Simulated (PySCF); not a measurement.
# SiSe (SMILES [Si][Se]) at B2PLYP/STO-6G

Aim: the vertical singlet–triplet gap of SiSe at B2PLYP/STO-6G, from 2 runs. The job is set up through a Python script.

Program for the calculation: PySCF 2.14.0.

7 further runs of the same task are left out: 7 set aside as unsound or not needed.

### 1 The structure to begin with

SiSe has 2 atoms, charge 0, and is taken as a singlet. SMILES: `[Si][Se]`. The shape is that of a PBE0-D4/def2-TZVP optimisation.

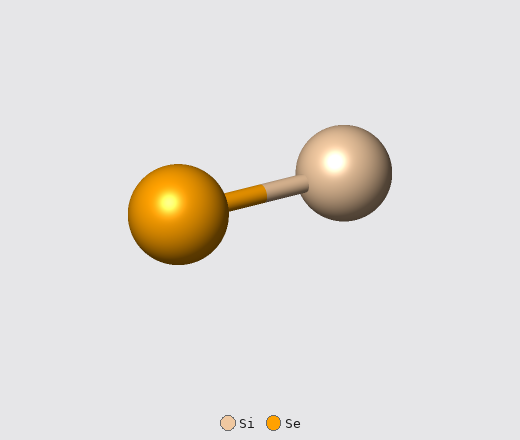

The structure, seen from a chosen angle (silicon light orange, selenium orange).

### 2 A single-point energy at B2PLYP/STO-6G

The input, input.py:

```python
from pyscf import gto, dft, mp

mol = gto.M(
    atom=[
    ('Si', (0.000000, 0.000000, 0.031440)),
    ('Se', (-0.000000, -0.000000, 2.093090)),
],
    charge=0,
    basis='sto-6g',
    verbose=4,
    max_memory=1860,
)

myscf = dft.RKS(mol)
myscf.xc = '0.53*HF + 0.47*B88, 0.73*LYP'
myscf.grids.level = 5
myscf.conv_tol = 1e-10
myscf.kernel()
if not myscf.converged:
    myscf = myscf.newton().run(myscf.mo_coeff, myscf.mo_occ)

pt = mp.MP2(myscf, frozen=14).run()
etot = myscf.e_tot + 0.27 * pt.e_corr
print('PT2 part  %.8f' % (0.27 * pt.e_corr))
print('E = %.10f Eh' % etot)
```

Run with:

```console
$ OMP_NUM_THREADS=1 python input.py
```

What it wrote:

```text
PySCF version 2.14.0

[INPUT] num. atoms = 2
[INPUT] num. electrons = 48
[INPUT] charge = 0
[INPUT] spin (= nelec alpha-beta = 2S) = 0
[INPUT] symmetry False subgroup None
[INPUT] Mole.unit = angstrom
[INPUT] Symbol           X                Y                Z      unit          X                Y                Z       unit  Magmom
[INPUT]  1 Si     0.000000000000   0.000000000000   0.031440000000 AA    0.000000000000   0.000000000000   0.059412989356 Bohr   0.0
[INPUT]  2 Se     0.000000000000   0.000000000000   2.093090000000 AA    0.000000000000   0.000000000000   3.955366854066 Bohr   0.0

nuclear repulsion = 122.178038172299
number of shells = 13
number of NR pGTOs = 162
number of NR cGTOs = 27
basis = sto-6g
ecp = {}

[... 53 lines left out ...]
converged SCF energy = -2676.98354807401
[... 1 line left out ...]
******** <class 'pyscf.mp.mp2.RMP2'> ********
nocc = 10, nmo = 13
frozen orbitals 14
E(RMP2) = -2677.09893537183  E_corr = -0.115387297812091
E(SCS-RMP2) = -2677.09686030818  E_corr = -0.113312234170028
E_corr(same-spin) = -0.0290221421590174
E_corr(oppo-spin) = -0.086365155653074
PT2 part  -0.03115457
E = -2677.0147026444 Eh
```

It took 3.3 s on 1 thread of Arm Neoverse V1, shared host; peak memory 0.21 GiB.

### 3 The triplet at the same level

The input, run.py:

```python
from pyscf import gto, dft, mp

mol = gto.Mole()
mol.atom = [
    ('Si', (0.000000, 0.000000, 0.031440)),
    ('Se', (-0.000000, -0.000000, 2.093090)),
]
mol.verbose = 3
mol.charge = 0
mol.basis = 'sto-6g'
mol.spin = 2
mol.max_memory = 1860
mol.build()

mf = dft.UKS(mol, xc='0.53*HF + 0.47*B88, 0.73*LYP')
mf.grids.level = 5
mf.conv_tol = 1e-10
mf.kernel()
if not mf.converged:
    mf = mf.newton().run(mf.mo_coeff, mf.mo_occ)

pt = mp.MP2(mf, frozen=14).run()
etot = mf.e_tot + 0.27 * pt.e_corr
print('PT2 part  %.8f' % (0.27 * pt.e_corr))
print('E(%s) = %.9f' % ('B2PLYP', etot))
```

Run with:

```console
$ OMP_NUM_THREADS=1 python run.py
```

What it wrote:

```text
WARN: HOMO -0.103393732330649 >= LUMO -0.39009170712789

WARN: HOMO 0.019062693330813 >= LUMO -0.060032429396394

converged SCF energy = -2676.85689567764  <S^2> = 2.0145378  2S+1 = 3.0096763
E(UMP2) = -2676.92342217024  E_corr = -0.0665264926009581
E(SCS-UMP2) = -2676.92279771297  E_corr = -0.0659020353257831
PT2 part  -0.01796215
E(B2PLYP) = -2676.874857831
```

Wall time 5.7 s (1 thread of Arm Neoverse V1, shared host); peak memory 0.21 GiB.

### 4 Outcome

At B2PLYP/STO-6G, 14 core orbitals frozen:

| quantity | value |
| --- | --- |
| singlet: total energy | -2677.01470 Eh |
| singlet: dipole moment (SCF part) | 2.95 D |
| singlet: HOMO energy (SCF part's orbitals) | -5.25 eV |
| singlet: LUMO energy (SCF part's orbitals) | 3.09 eV |
| singlet: HOMO–LUMO gap (SCF part's orbitals) | 8.34 eV |
| triplet: total energy | -2676.87486 Eh |
| triplet: dipole moment (SCF part) | 3.21 D |
| triplet: HOMO energy (SCF part's orbitals) (highest over α and β) | -1.93 eV |
| triplet: LUMO energy (SCF part's orbitals) (lowest over α and β) | -0.48 eV |
| triplet: ⟨S²⟩ | 2.015 |
| vertical energy of the triplet above the singlet | 3.805 eV |

In words: At this shape the triplet lies 3.81 eV (88 kcal/mol) above the singlet. In a minimal basis such a difference can be off by several eV, whatever the method.
